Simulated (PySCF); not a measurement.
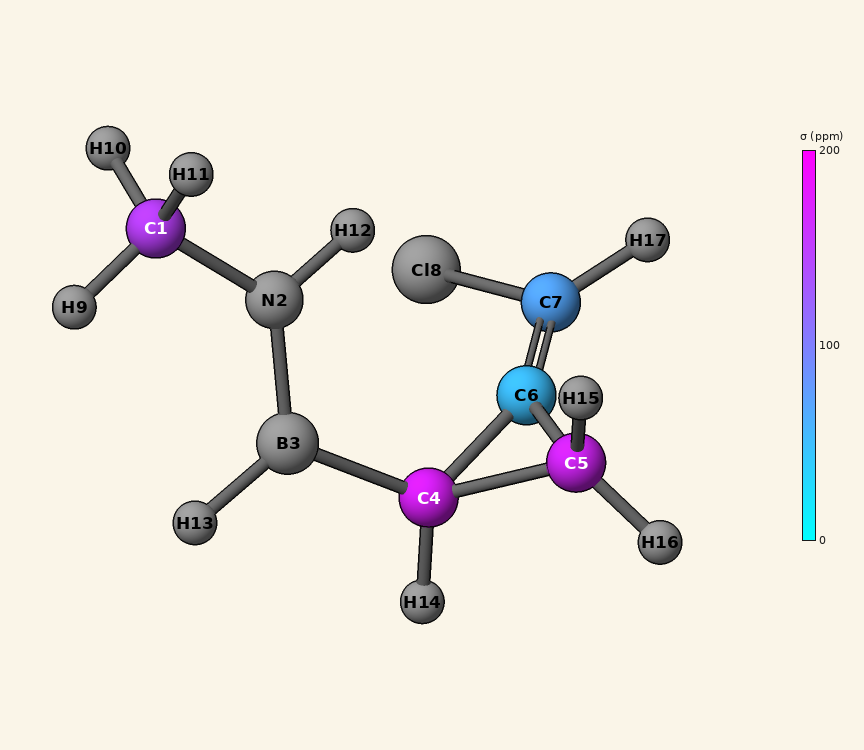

Atoms are coloured by their isotropic NMR shieldings (C only, the others grey). Computed geometry: GFN2-xTB optimisation. No frequency run is at hand to confirm it as a minimum. Properties computed with GIAO PBE0/pcSseg-1 NMR shielding, non-relativistic, gas phase (PySCF 2.14.0).

List the isotropic NMR shieldings of the C atoms.

| atom | σ (ppm) |
| --- | --- |
| C1 | 148.9 |
| C4 | 174.3 |
| C5 | 169.6 |
| C6 | 48.7 |
| C7 | 67.8 |

The geometry is semi-empirical. Around B such bond lengths and angles can be off by a tenth of an ångström or more and by several degrees, and values that hang on the shape move with them.

Time and hardware: the PBE0/pcSseg-1 NMR shielding run behind this (17 atoms in its input) took 35 s on one thread of Arm Neoverse V1, with a peak memory of 0.88 GiB. The host was shared, so the time is rough.
